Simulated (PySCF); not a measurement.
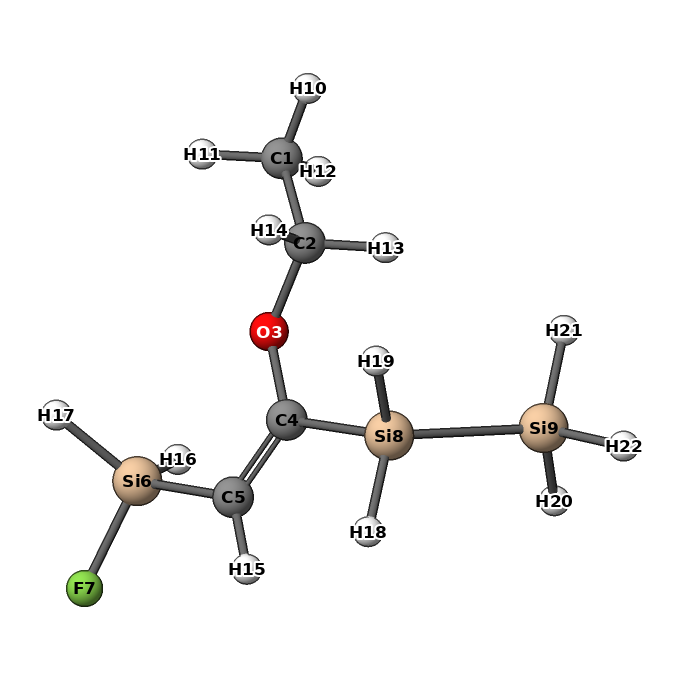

The questions are on Mulliken charges. Computed geometry: GFN2-xTB optimisation. No frequency run is at hand to confirm it as a minimum. Method: PBE0/pcSseg-1, gas phase (PySCF 2.14.0).

List the Mulliken charges.

| atom | value (e) |
| --- | --- |
| C1 | −0.26 |
| C2 | −0.03 |
| O3 | −0.48 |
| C4 | −0.05 |
| C5 | −0.48 |
| Si6 | 0.97 |
| F7 | −0.45 |
| Si8 | 0.27 |
| Si9 | 0.24 |
| H10 | 0.12 |
| H11 | 0.13 |
| H12 | 0.12 |
| H13 | 0.13 |
| H14 | 0.12 |
| H15 | 0.14 |
| H16 | −0.13 |
| H17 | −0.13 |
| H18 | −0.04 |
| H19 | −0.04 |
| H20 | −0.05 |
| H21 | −0.06 |
| H22 | −0.05 |

Mulliken values depend strongly on the basis set and can even reverse the polarity of a bond. The geometry is semi-empirical. Around Si such bond lengths and angles can be off by a tenth of an ångström or more and by several degrees, and values that hang on the shape move with them.

The PBE0/pcSseg-1 NMR shielding run behind this (22 atoms in its input) took 53 s of wall time on one thread of Arm Neoverse V1, with a peak memory of 1.1 GiB. The host was shared with other jobs, which can slow a run.
